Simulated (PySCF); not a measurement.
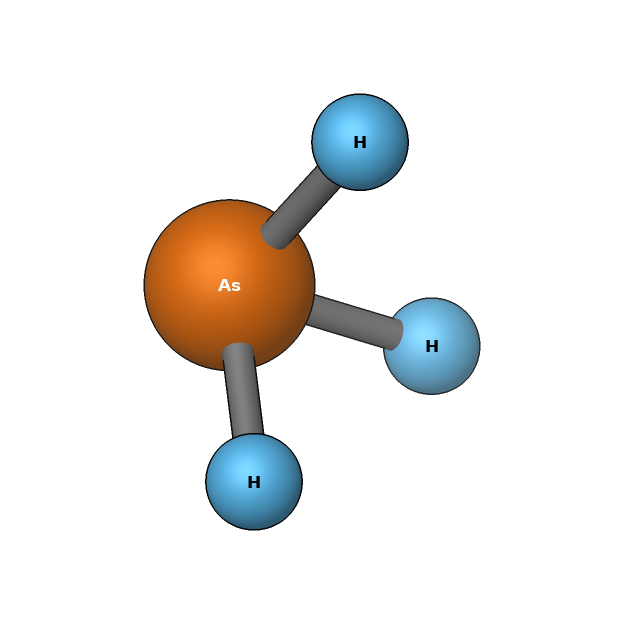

Simulated data, not a measurement (program: PySCF).

Rendered structure (ball-and-stick style).

Describe the molecule.

The molecule is AsH3. This geometry has C3v symmetry. Coordination: 1 As trigonal pyramidal.

Time and hardware: a run of the PBE0-D4/def2-TZVP relaxation behind this (4 atoms in its input) took 7.7 s of wall time on 4 threads of Intel Xeon Platinum 8175M. The host was shared with other jobs.
